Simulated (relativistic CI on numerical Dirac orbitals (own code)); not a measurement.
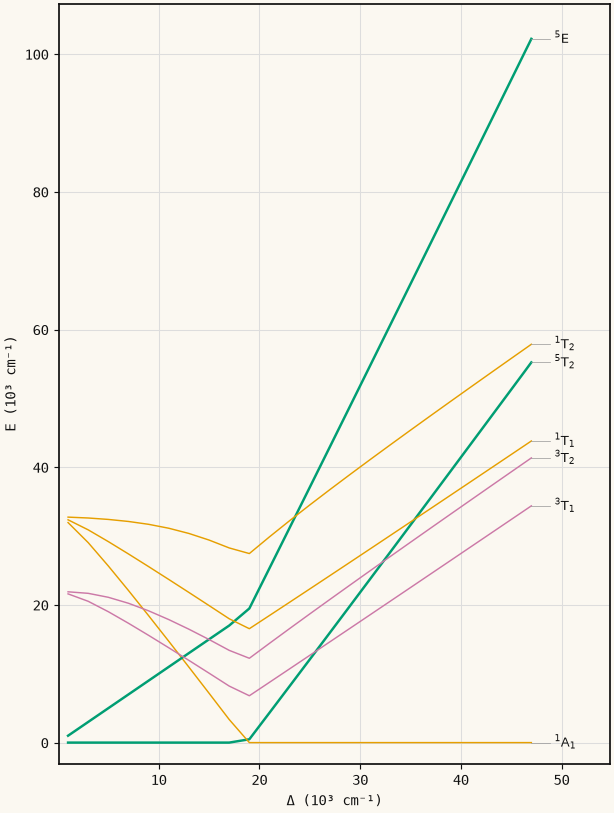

Energies of the terms of d⁶ in an octahedral field as Δ is swept, with B = 1,000 cm⁻¹, C = 4,460 cm⁻¹. Parametric ligand-field model of a d shell (Racah B and C, crystal field, no spin-orbit coupling), computed by exact diagonalisation. Parity subscripts are left off.

### Where does the ground state change, and which bands are spin-allowed?

The ground state changes: ⁵T₂ from Δ = 1,000 cm⁻¹, then ¹A₁ from Δ = 19,000 cm⁻¹. This is a change of spin, from S = 2.0 to S = 0.0, between Δ = 17,000 cm⁻¹ and Δ = 19,000 cm⁻¹. At Δ = 19,000 cm⁻¹ the lowest spin-allowed transitions from ¹A₁ go to ¹T₁ at 16,500 cm⁻¹ (604 nm), ¹T₂ at 27,500 cm⁻¹ (364 nm) and ¹E at 35,300 cm⁻¹ (283 nm).
